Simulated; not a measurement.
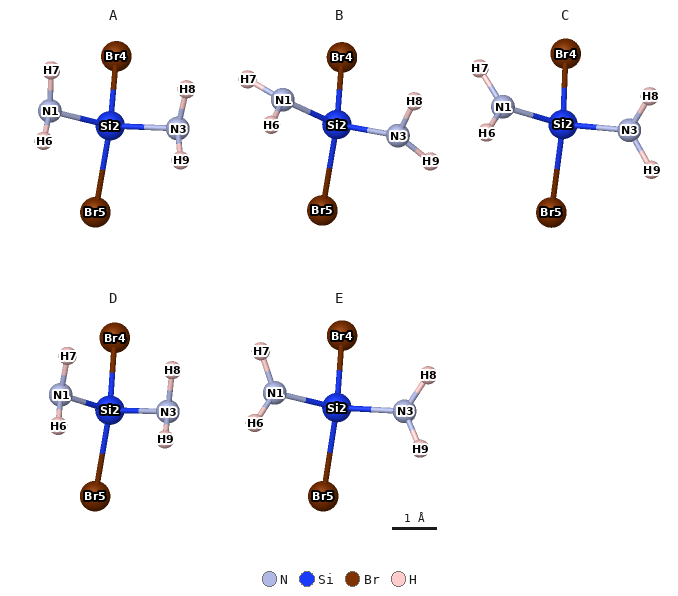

5 geometries from one relaxation of SiN2H4Br2 (coarse preliminary run), in shuffled order. The picture is a ball-and-stick view, seen from a free direction.

The start comes from a force field.

The calculation used an electronic-structure code, RKS PBE-D4/def2-SVP. (force threshold 0.03 eV/Å; at most 200 steps)

### Put them in the order of the run, from the start to the converged end.

D, A, E, C, B. They are steps 0, 2, 6, 11, 17, at +34.6 kcal/mol, +7.41 kcal/mol, +4.95 kcal/mol, +4.27 kcal/mol relative to the last. After 15 accepted moves (17 points after the start) the energy has fallen by 34.6 kcal/mol. The largest force component goes from 5.4 to 0.02 eV/Å. The line search rejected the trial steps at points 8, 15 of the run, counted from 0. The largest moves after the best rigid fit, 1.27 Å, are those of H7 and H9. By element the largest moves are H 1.27 Å, N 0.37 Å, Si 0.29 Å, Br 0.16 Å. Some distances before and after: N1–Si2 1.613 → 1.719 Å, Si2–Br5 2.187 → 2.257 Å, N3–H9 0.965 → 1.023 Å, Si2–N3 1.678 → 1.718 Å. Bond angles that change, for instance: Si2–N3–H8 107.2° → 118.1°, N1–Si2–N3 99.0° → 108.1°, Br4–Si2–Br5 114.7° → 106.1°.

Timing: the run behind this (9 atoms in its input) took 33 s on 4 threads of Arm Neoverse V1. The command was `dft run in.yaml --threads 4 --pin off --events-out ev --progress --plain --max-ram 11315MiB`. The host was shared, so the time is rough. The program was a development build.
